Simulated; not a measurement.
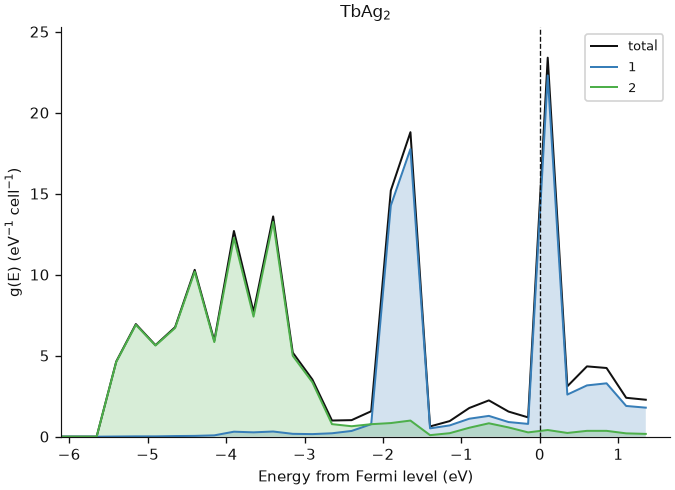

Density of states. Energies are counted from the Fermi level. The partial curves are projected on Löwdin-orthogonalised atomic shells.

System: TbAg2, space group P1 (No. 1), 3 atoms in the cell, a cell with substituted atoms; a = 4.73 Å, b = 4.72 Å, c = 6.82 Å, α = 89.90°, β = 89.84°, γ = 60.19°.

Method: DFT with r2SCAN, PAW plane waves, no spin polarisation, 5×5×3 k mesh, Fermi-Dirac smearing of 0.1 eV.

Question: Assign each number in the legend. The candidates: Ag, Tb.

Answer: 1 is Tb; 2 is Ag.

Question: Metal or insulator, and how many states lie at the Fermi level?

Answer: It is a metal. The density of states at the Fermi level isn't well fixed here: it changes fast, and within 0.3 eV it runs from 1.2 to 23 per eV and cell.

The open f shell carries no moment in this run, so this isn't likely the ground state. This magnetic state lies 1730 meV an atom above the lowest one found. The structure was built from a prototype or by substitution, so it need not be a known phase. The atoms aren't at rest in this cell (largest force 1.3 eV/Å), so the relaxed material can differ. Spin-orbit coupling is left out, which matters for Tb.

Cost: the run behind this (3 atoms in its input) took 3.1 min of wall time on one thread (processor not recorded). The program was a development build.
